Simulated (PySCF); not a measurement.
## NMR shielding calculation, with input and output: C3H4BrNOSi

C3H4BrNOSi, computed with GIAO B3LYP/def2-SVP NMR shielding, non-relativistic, IEF-PCM methanol (PySCF 2.14.0).

The geometry comes from this level: GFN2-xTB. It belongs to a series of runs on one base structure; here: solvent methanol; B3LYP/def2-SVP. Figures and captions count atoms from 1; the log counts them from 0 in places.

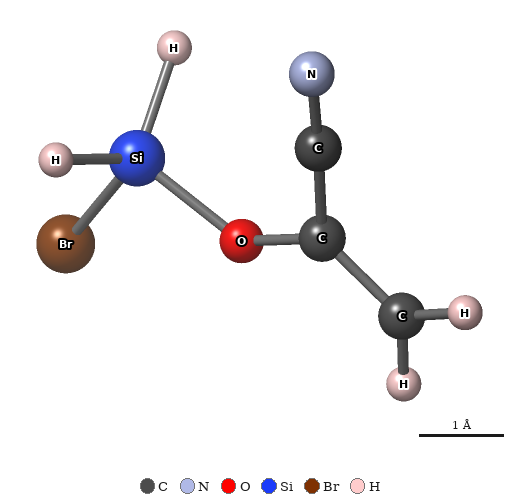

Figure 1. The structure (ball-and-stick view, seen at a tilt).

**Input**
```
{"job": {"kind": "nmr", "xc": "B3LYP", "basis": "def2-SVP", "solvent": "methanol", "pop": true}, "charge": 0, "multiplicity": 1}
C     -1.713376     1.251441     0.389514
C     -0.800588     0.284161     0.474140
C     -1.110823    -0.977828     1.048551
N     -1.316435    -2.009241     1.503217
O      0.460185     0.454525     0.020265
Si     1.744188    -0.541076     0.001785
Br     3.204081     0.781678    -0.951931
H     -1.465061     2.202492    -0.046973
H     -2.711583     1.099628     0.755696
H      2.197680    -0.853135     1.344470
H      1.517157    -1.689974    -0.855114
```

The first line tells a small driver script what to run in PySCF; the rest is the geometry in Å.

Machine: 1 CPU thread, shared host.

Run as:
```bash
OMP_NUM_THREADS=1 python <driver script> task.json out
```

**What the program printed**
```
coarse grid: 49472 points
cycle   1  E = -3109.7236680727  dE = -1.227e-02  |g| = 7.504e-01  |ddm| = 3.815e+00
cycle   2  E = -3109.4905432458  dE =  2.331e-01  |g| = 1.309e+00  |ddm| = 1.711e+00
cycle   3  E = -3109.8285110763  dE = -3.380e-01  |g| = 1.889e-01  |ddm| = 1.101e+00
cycle   4  E = -3109.8354295683  dE = -6.918e-03  |g| = 8.176e-02  |ddm| = 1.957e-01
cycle   5  E = -3109.8368222628  dE = -1.393e-03  |g| = 1.688e-02  |ddm| = 7.352e-02
cycle   6  E = -3109.8368826938  dE = -6.043e-05  |g| = 7.037e-03  |ddm| = 2.412e-02
cycle   7  E = -3109.8368931942  dE = -1.050e-05  |g| = 2.129e-03  |ddm| = 8.177e-03
cycle   8  E = -3109.8368943544  dE = -1.160e-06  |g| = 3.949e-04  |ddm| = 2.362e-03
final grid: 102312 points
cycle   9  E = -3109.8369261220  dE =  1.498e-08  |g| = 5.487e-04  |ddm| = 1.591e-03
cycle  10  E = -3109.8369259894  dE =  1.325e-07  |g| = 9.130e-04  |ddm| = 1.294e-03
cycle  11  E = -3109.8369261884  dE = -1.990e-07  |g| = 1.398e-04  |ddm| = 8.418e-04
cycle  12  E = -3109.8369261925  dE = -4.066e-09  |g| = 2.609e-05  |ddm| = 1.249e-04
cycle  13  E = -3109.8369261926  dE = -1.628e-10  |g| = 4.983e-06  |ddm| = 2.366e-05
```

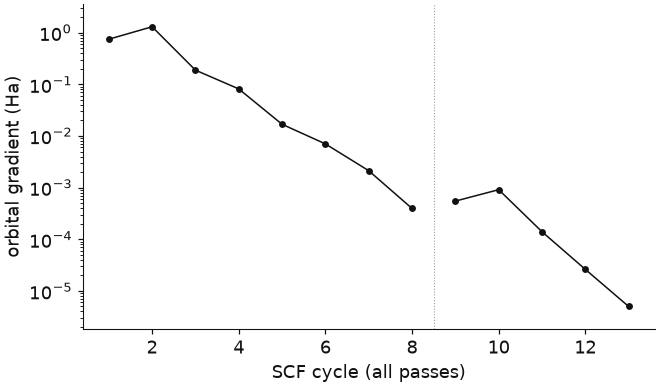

Figure 2. Convergence of the self-consistent field: orbital gradient against the SCF cycle. The dotted line marks the change from a coarse to the final integration grid. The first 8 cycles use a coarse grid, the final grid takes over at cycle 9, and the field converges after 13 cycles in all.

```
converged SCF energy = -3109.8369261926

GIAO shielding tensors (ppm)
atom      isotropic    diamagn.    paramagn.     s11        s22        s33       span
  0 C       76.002     251.253    -175.251    -32.104     91.014    169.097    201.201
  1 C       67.418     248.932    -181.514    -28.833    106.707    124.381    153.215
  2 C       83.048     277.543    -194.495    -24.340    -12.514    285.999    310.339
  3 N       -5.969     329.038    -335.007   -143.411   -118.457    243.960    387.370
  4 O      228.759     395.996    -167.237    170.547    254.851    260.879     90.332
  5 Si     416.786     880.544    -463.757    384.318    416.941    449.100     64.782
  6 Br    2676.828    3123.235    -446.406   2346.709   2817.487   2866.289    519.580
  7 H       26.117      30.880      -4.763     22.638     25.048     30.663      8.025
  8 H       26.204      29.438      -3.234     22.896     25.533     30.182      7.286
  9 H       26.157      29.590      -3.433     21.538     25.130     31.804     10.267
 10 H       26.157      30.390      -4.233     21.539     25.131     31.802     10.263
```

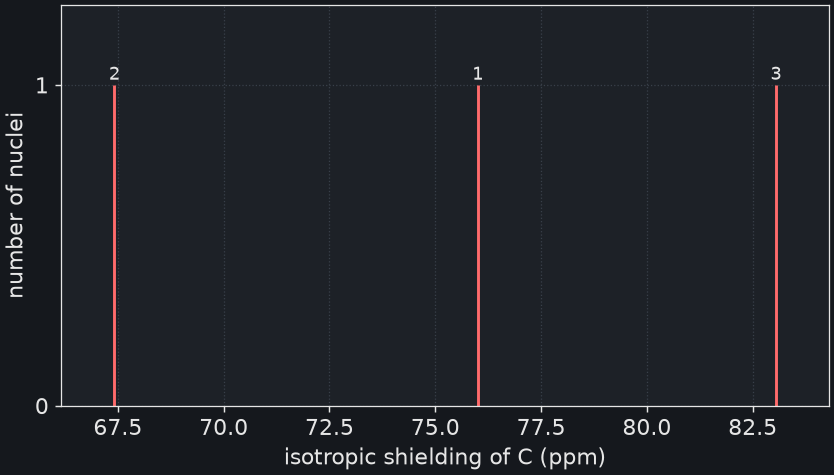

Figure 3. Isotropic shieldings of the carbon nuclei in this fixed geometry, labelled by atom number; shielding grows to the right, so chemical shift grows to the left. The least shielded is C2 (67.4 ppm), the most shielded C3 (83.0 ppm).

**Summary**

- outcome: converged
- total energy: −3109.836926 hartree
- HOMO: −7.35 eV
- LUMO: −1.48 eV
- dipole moment: 2.00 D
- isotropic shielding, C: 67.4 to 83.0 ppm
- isotropic shielding, N: −6.0 ppm
- isotropic shielding, O: 228.8 ppm
- isotropic shielding, Si: 416.8 ppm
- isotropic shielding, Br: 2676.8 ppm
- wall time: 18 s
- peak memory: 0.84 GiB

**Remarks**

Settings chosen away from the usual ones: solvent methanol; B3LYP/def2-SVP. Spin–orbit coupling is left out, which matters for the heavy atoms.

Hardware: one thread of Arm Neoverse V1. The machine was shared with other jobs.
